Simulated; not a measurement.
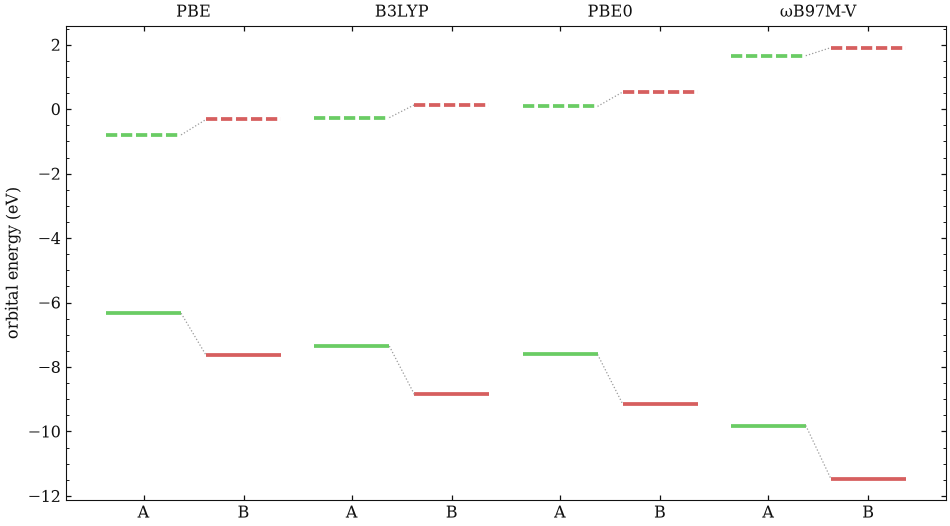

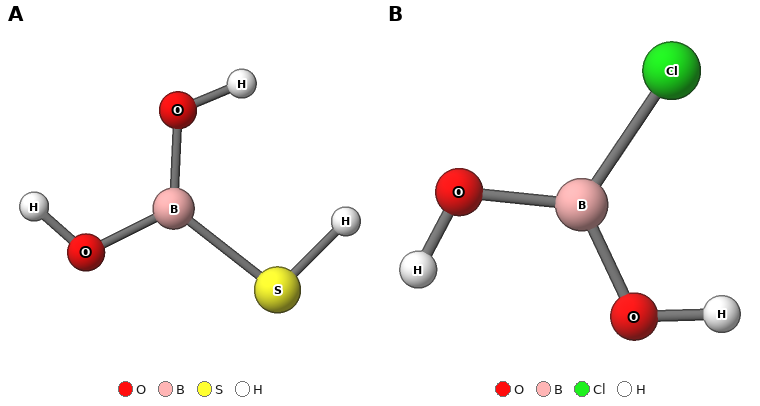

One change: A, BH₃SO₂ (SMILES OB(O)S), becomes B, BH₂O₂Cl (SMILES OB(O)Cl). SH on B is replaced by Cl. HOMO (solid) and LUMO (dashed) computed in def2-TZVPP at PBE0-D4/def2-TZVP geometries, both minima by their frequencies, gas phase. Empty levels above zero depend strongly on the basis.

What does the change do to HOMO and LUMO?

Answer. PBE: the HOMO falls by 1.30 eV, the LUMO rises by 0.48 eV, and the separation goes from 5.53 to 7.32 eV. B3LYP: the HOMO falls by 1.50 eV, the LUMO rises by 0.40 eV, and the separation goes from 7.09 to 8.98 eV. PBE0: the HOMO falls by 1.53 eV, the LUMO rises by 0.44 eV, and the separation goes from 7.70 to 9.67 eV. ωB97M-V: the HOMO falls by 1.65 eV, the LUMO rises by 0.25 eV, and the separation goes from 11.47 to 13.37 eV.

Do the functionals agree on the effect?

Answer. They agree on the direction for both levels; the HOMO shift lies between −1.65 and −1.30 eV and the LUMO shift between 0.25 and 0.48 eV, while the separations themselves differ by up to 6.1 eV between functionals.
